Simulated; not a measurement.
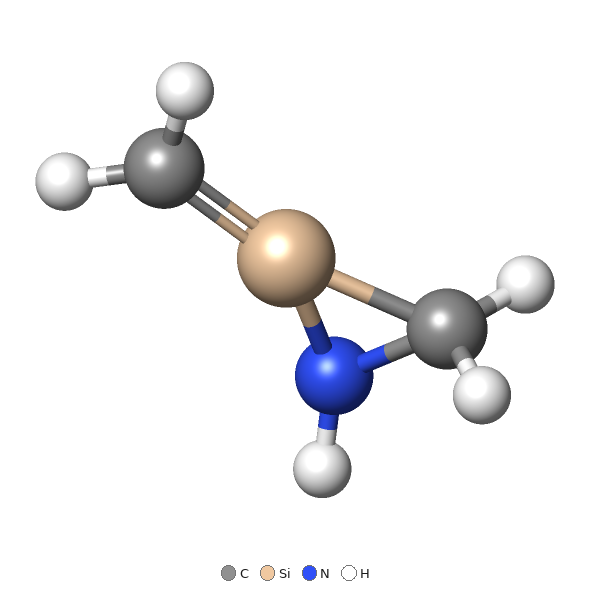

Figure made from data computed with an electronic-structure code.

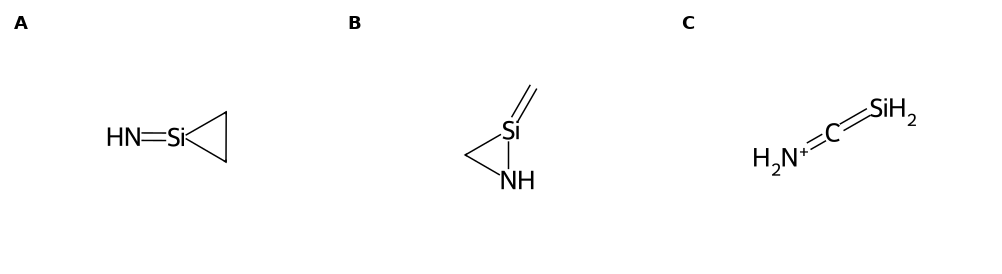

Which structural formula matches the 3D model?

Answer. B, `C=[Si]1CN1`.

Timing: 3 timed runs behind this (inputs of 7 to 9 atoms) took 16 to 38 s of wall time each, on 2 threads of Arm Neoverse V1 or Arm Neoverse V2. The hosts were shared with other jobs. The program was a development build.
